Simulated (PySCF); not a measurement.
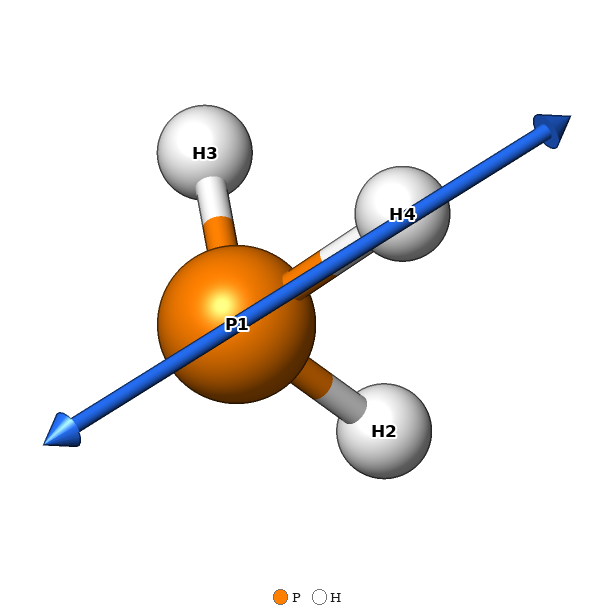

The double arrow shows the direction of the transition dipole to excited singlet state 1 (its length means nothing). The geometry was computed by an optimisation with PBE0-D3(BJ)/def2-SVP. No frequency run is at hand to confirm it as a minimum. Method: TDDFT B3LYP/def2-SVPD, vertical, gas phase, core orbitals frozen in the response (PySCF 2.14.0).

Question: Give its energy, strength and character.

Answer: 7.05 eV (176 nm), oscillator strength 0.14, mainly HOMO → LUMO (weight 0.99); transition dipole 2.25 D.

Cost: the TDDFT B3LYP/def2-SVPD run behind this (4 atoms in its input) took 2 s of wall time on one thread (processor not recorded).
